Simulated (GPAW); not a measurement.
# 1T-IrS2 monolayer: work function by functional and basis, part 2 of 2

Aim: the work function of both faces of 1T-IrS2 monolayer, and its spread over functionals and bases.

GPAW 26.7.0; GPAW, PAW setups; layer in a repeated cell with vacuum, relaxation of atoms and in-plane cell (the session's first sound run).

So far, upper work function (eV): step 3 (plane waves, PBE) 5.86; step 4 (self-consistent run: xc = "RPBE") 5.79; step 5 (self-consistent run: xc = "LDA") 6.07; step 6 (OptPBE vdW: xc = "optPBE-vdW", GPAW, PAW setups, GPAW) 6.11; step 7 (self-consistent run: xc = "vdW-DF2", GPAW, PAW setups, GPAW) 6.26.

### Step 8. Self-consistent run: xc = "revPBE"

Level of this step: GPAW, PAW setups; slab in vacuum (GPAW).

The same geometry under revPBE, to see how far the functional moves the levels against the vacuum.

run.py reads:

```python
import json
import numpy as np
from ase import Atoms
from gpaw import GPAW, PW

slab = Atoms(
    ['S', 'Ir', 'S'],
    positions=[
        [1.78125, 1.02840, 9.00000],
        [0.00000, 0.00000, 10.19387],
        [-0.00000, 2.05681, 11.38774]],
    cell=[[3.56251, -0.0, 0.0], [-1.78125, 3.08522, 0.0], [0.0, 0.0, 20.3877]],
    pbc=[True, True, False])

slab.calc = GPAW(mode=PW(400), xc='revPBE', kpts={'size': (9, 9, 1), 'gamma': True},
                 occupations={'name': 'fermi-dirac', 'width': 0.05}, nbands='160%',
                 convergence={'density': 1e-05}, maxiter=200,
                 poissonsolver={'dipolelayer': 'xy'},
                 symmetry={'tolerance': 1e-3}, txt='slab.txt')
result = {}
energy = slab.get_potential_energy()
fermi = slab.calc.get_fermi_level()
v = slab.calc.get_electrostatic_potential().mean((0, 1)) - fermi
n = slab.calc.get_pseudo_density().mean((0, 1))
L = slab.cell[2, 2]
z = np.arange(len(v)) * L / len(v)
low, high = slab.positions[:, 2].min(), slab.positions[:, 2].max()
below, above = np.interp([low - 6.8, high + 6.8], z, v)
slopes = [np.interp(x, z, np.gradient(v, z)) for x in (low - 6.8, high + 6.8)]
eps = np.array([[slab.calc.get_eigenvalues(k, s) for k in range(len(slab.calc.get_ibz_k_points()))]
                for s in range(slab.calc.get_number_of_spins())]) - fermi
top, bottom = eps[eps < 0].max(), eps[eps > 0].min()
dipole = slab.get_dipole_moment()[2]
print(f'energy {energy:.4f} eV, Fermi level {fermi:.4f} eV, dipole {dipole:.5f} e A')
print(f'potential 6.8 A off the faces, from the Fermi level: lower {below:.4f} eV, upper {above:.4f} eV')
print(f'slope of the potential there: lower {slopes[0]:.5f}, upper {slopes[1]:.5f} eV/A')
print(f'nearest levels on the mesh: {top:.4f} and {bottom:.4f} eV')
print('magnetic moment', round(slab.get_magnetic_moment(), 3))
result.update(energy=energy, fermi=fermi, dipole=dipole, below=below, above=above, slopes=slopes, edges=[top, bottom],
              z=z.tolist(), v=v.tolist(), n=n.tolist(), positions=slab.positions.tolist(),
              forces=slab.get_forces(apply_constraint=False).tolist(), moments=slab.get_magnetic_moments().tolist())
json.dump(result, open('result.json', 'w'))
```

Run with:

```
$ OMP_NUM_THREADS=1 OPENBLAS_NUM_THREADS=1 python run.py
```

The program printed:

```text
energy -17.1920 eV, Fermi level -2.6242 eV, dipole 0.00045 e A
potential 6.8 A off the faces, from the Fermi level: lower 5.7893 eV, upper 5.7827 eV
slope of the potential there: lower -0.00004, upper 0.00004 eV/A
nearest levels on the mesh: -0.0327 and 0.1078 eV
magnetic moment 0.0
```

The job ended after 29 s (1 thread of Arm Neoverse V1, shared host; peak memory 0.19 GiB).

Numbers from this step:

| Item | Value |
| --- | --- |
| levels nearest the Fermi level on the mesh | -0.03274, 0.1078 eV from the Fermi level |
| upper work function | 5.783 eV |
| lower work function | 5.789 eV |

The upper face's work function is 5.783 eV, against 5.865 eV in the first plane-wave PBE run at this geometry.

### Step 9. Real-space grid: mode = "fd"

A real-space grid is a second complete basis, so it checks the plane-wave result.

Edit run.py of step 8 so:

```diff
@@ -3,3 +3,3 @@
 from ase import Atoms
-from gpaw import GPAW, PW
+from gpaw import GPAW
 
@@ -14,3 +14,3 @@
 
-slab.calc = GPAW(mode=PW(400), xc='revPBE', kpts={'size': (9, 9, 1), 'gamma': True},
+slab.calc = GPAW(mode='fd', h=0.18, xc='PBE', kpts={'size': (9, 9, 1), 'gamma': True},
                  occupations={'name': 'fermi-dirac', 'width': 0.05}, nbands='160%',
```

The program printed:

```text
energy -18.1885 eV, Fermi level -5.8671 eV, dipole 0.00044 e A
potential 6.8 A off the faces, from the Fermi level: lower 5.8705 eV, upper 5.8638 eV
slope of the potential there: lower -0.00000, upper 0.00000 eV/A
nearest levels on the mesh: -0.0314 and 0.1058 eV
magnetic moment 0.0
```

The job ended after 74 s (1 thread; peak memory 0.37 GiB).

This step gave:

| Item | Value |
| --- | --- |
| dipole along the normal | 4.43e-4 e·Å |
| levels nearest the Fermi level on the mesh | -0.03141, 0.1058 eV from the Fermi level |
| upper work function | 5.864 eV |
| lower work function | 5.870 eV |

The upper face's work function is 5.864 eV, against 5.865 eV in the first plane-wave PBE run at this geometry.

### Step 10. Atomic orbitals: mode = "lcao"

Atom-centred orbitals end a few angstrom from the surface, which tests how much the density's tail matters.

Edit run.py of step 9 so:

```diff
@@ -14,4 +14,4 @@
 
-slab.calc = GPAW(mode='fd', h=0.18, xc='PBE', kpts={'size': (9, 9, 1), 'gamma': True},
-                 occupations={'name': 'fermi-dirac', 'width': 0.05}, nbands='160%',
+slab.calc = GPAW(mode='lcao', basis='dzp', h=0.18, xc='PBE', kpts={'size': (9, 9, 1), 'gamma': True},
+                 occupations={'name': 'fermi-dirac', 'width': 0.05}, nbands='120%',
                  convergence={'density': 1e-05}, maxiter=200,
```

The program printed:

```text
energy -17.1539 eV, Fermi level -5.8160 eV, dipole 0.00044 e A
potential 6.8 A off the faces, from the Fermi level: lower 5.8193 eV, upper 5.8127 eV
slope of the potential there: lower -0.00000, upper -0.00000 eV/A
nearest levels on the mesh: -0.0416 and 0.1177 eV
magnetic moment 0.0
```

Wall time 30 s (1 thread); peak memory 0.23 GiB.

Numbers from this step:

```
levels nearest the Fermi level on the mesh : -0.04155, 0.1177 eV from the Fermi level
upper work function                        : 5.813 eV
lower work function                        : 5.819 eV
```

The upper face's work function is 5.813 eV, against 5.865 eV in the first plane-wave PBE run at this geometry.

### Step 11. All levels side by side

Times are for 1 thread of Arm Neoverse V1, shared host. The series side by side:

```csv
no.,run,upper work function (eV),lower work function (eV),time,memory (GiB)
1,pw,5.865,5.872,29 s,0.19
2,RPBE,5.792,5.798,29 s,0.19
3,LDA,6.066,6.073,26 s,0.18
4,optPBE vdW,6.109,6.115,39 s,0.35
5,vdW DF2,6.256,6.263,37 s,0.35
6,revPBE,5.783,5.789,29 s,0.19
7,fd,5.864,5.870,74 s,0.37
8,lcao,5.813,5.819,30 s,0.23
```

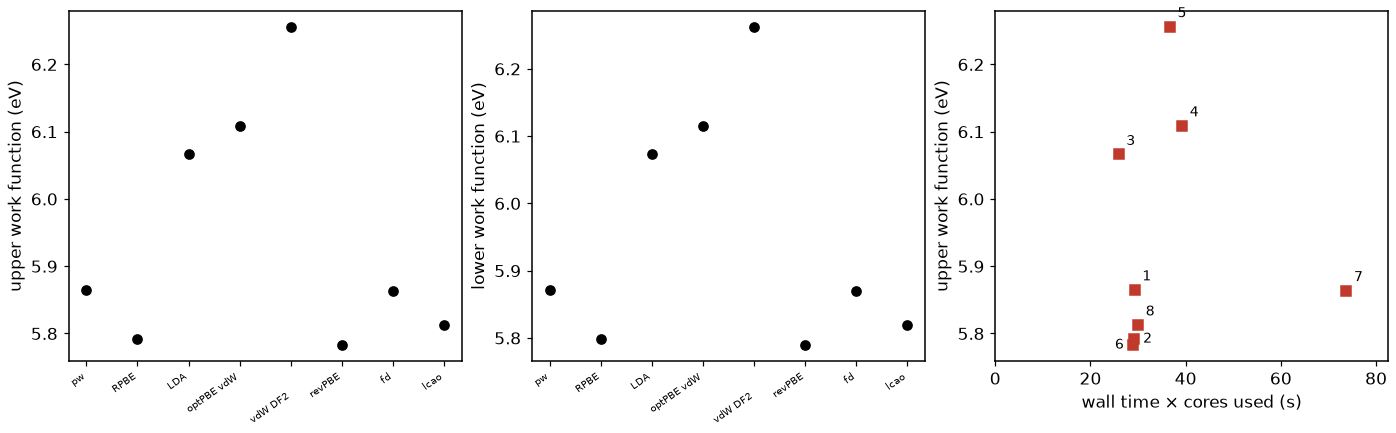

The series as plots; the last panel sets the first result against cost, with the runs numbered as in the table.

### Step 12. Side by side

Results and costs are gathered.

This step: comparison of work functions, dipole and cost (GPAW 26.7.0).

Ladder, by row:

```csv
step,code,"work function, upper (eV)","work function, lower (eV)",dipole (e Å),wall time (s),peak memory (GiB),threads
pw,GPAW,5.865,5.872,4.52e-4,29.29,0.19,1
RPBE,GPAW,5.792,5.798,4.52e-4,29.13,0.19,1
LDA,GPAW,6.066,6.073,4.51e-4,25.92,0.18,1
optPBE-vdW,GPAW,6.109,6.115,4.52e-4,39.25,0.35,1
vdW-DF2,GPAW,6.256,6.263,4.52e-4,36.68,0.35,1
revPBE,GPAW,5.783,5.789,4.52e-4,28.96,0.19,1
fd,GPAW,5.864,5.87,4.43e-4,73.75,0.37,1
lcao,GPAW,5.813,5.819,4.43e-4,30,0.23,1
```

### Step 13. Results

```
work function, upper and lower face : 5.865 and 5.872 eV
dipole along the normal             : 4.5e-4 e Å
```

With plane waves and PBE the work function is 5.86 eV on the upper face and 5.87 eV on the lower. Over the sound runs of the table the upper face's work function spans 5.783 (revPBE) to 6.256 eV (vdW-DF2). The starting lattice was a guess from atomic radii; the relaxation moved it by 6 %. The small printed dipole stands for a step of -7.4 meV from the lower to the upper face, and the probes find -6.6 meV; values this small are near the numerical noise of both. The cell holds an odd number of electrons, so without spin polarisation it must come out metallic and without a moment, whatever its true state. The layer's cell and atoms come from the relaxation; spin-orbit coupling and temperature are left out.

[Logs are printed without paths, hosts, clocks, repeated set-up lines and the standing remarks that a program may print on its own settings, such as how far it seeks lower states.]

[Hosts, paths, dates, database ids (printed as entryN), source tags and the programs' standing remarks are cut or masked in the printed files.]
